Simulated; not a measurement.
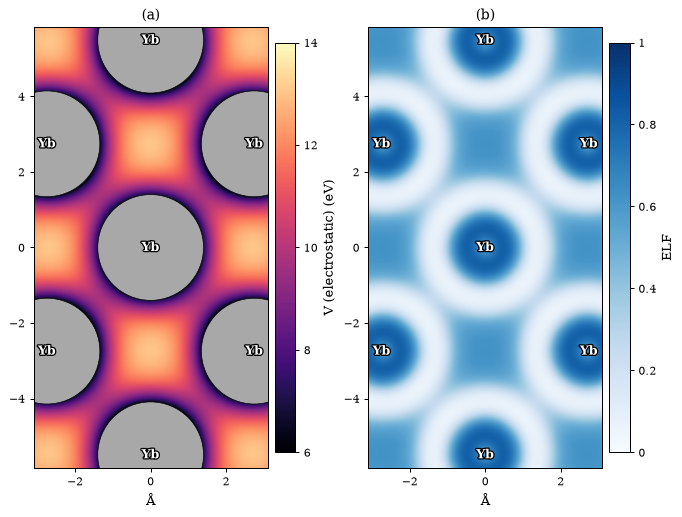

The picture shows: Yb. (a) electrostatic potential (local pseudopotential plus Hartree) felt by an electron; (b) ELF on the (100) plane of the conventional cell. Grey discs cover the atomic cores in the potential map.

Space group Fm-3m; started from the fcc prototype; computed pressure about −3 GPa in this cell; computed without spin polarisation; no Hubbard U on the f states and no spin–orbit coupling.

Computed with DFT r2SCAN, scalar-relativistic, plane waves, PAW.

Core electrons are frozen (PAW), and the valence fields are smoothed inside the atomic spheres.

Interpret the plot.

Answer. Atoms in the plane: Yb. Yb–Yb (3.88 Å): the ELF is about 0.25 at the midpoint; no shared electron pair shows on this line. The features right at Yb lie inside the PAW spheres, where the map follows smoothed inner orbitals and isn't to be read closely. Outside the cores the potential energy rises away from the atoms and is highest about 2.7 Å from the nearest atoms; its zero is arbitrary.

Metal or insulator at this level of theory?

Answer. It is gapless in this calculation (a metal or semimetal).

Timing: the r2SCAN single point behind this took 5.1 s of wall time on 4 threads of Arm Neoverse V1, with a peak memory of 0.47 GiB. The command was `dft run input.yaml --threads 4 --pin off --max-ram 9216MiB --backend cpu --events-out ev --progress --plain --runs-dir out`. The host was shared with other jobs. The program was a development build.
